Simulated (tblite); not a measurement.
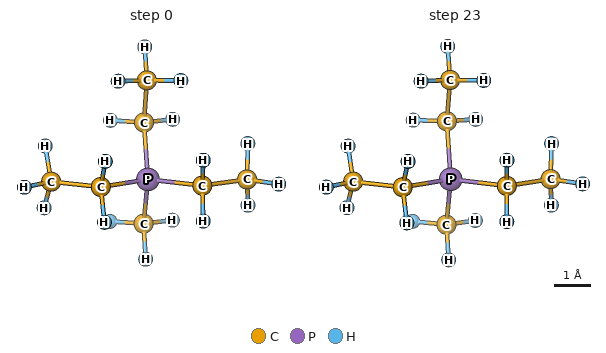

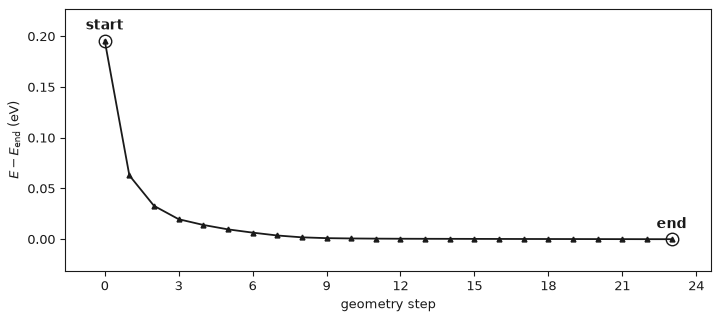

First and last geometry of a relaxation of C7H18P (charge +1), with the history of the run. Style: ball-and-stick. Shown face on.

All numbers below come from tblite, GFN2-xTB geometry optimisation, gas phase. 

Question: Read the history and describe the run.

Answer: It converged. The atom that moves furthest after the best rigid fit is a C atom (0.068 Å). By element the largest moves are C 0.068 Å, H 0.038 Å, P 0.009 Å. Among the contacts that change: C–P 1.757 → 1.825 Å, C–P 1.766 → 1.810 Å, C–C 1.507 → 1.525 Å, C–H 1.101 → 1.094 Å. Among the angles between lasting bonds that change: C–C–P 116.2° → 113.2°, H–C–H 104.8° → 107.6°. Over 23 geometry steps the energy falls by 0.196 eV.

Cost: the GFN2-xTB geometry optimisation behind this (26 atoms in its input) took 0.21 s on one thread of Arm Neoverse V1, with a peak memory of 0.18 GiB. The host was shared with other jobs, which can slow a run.
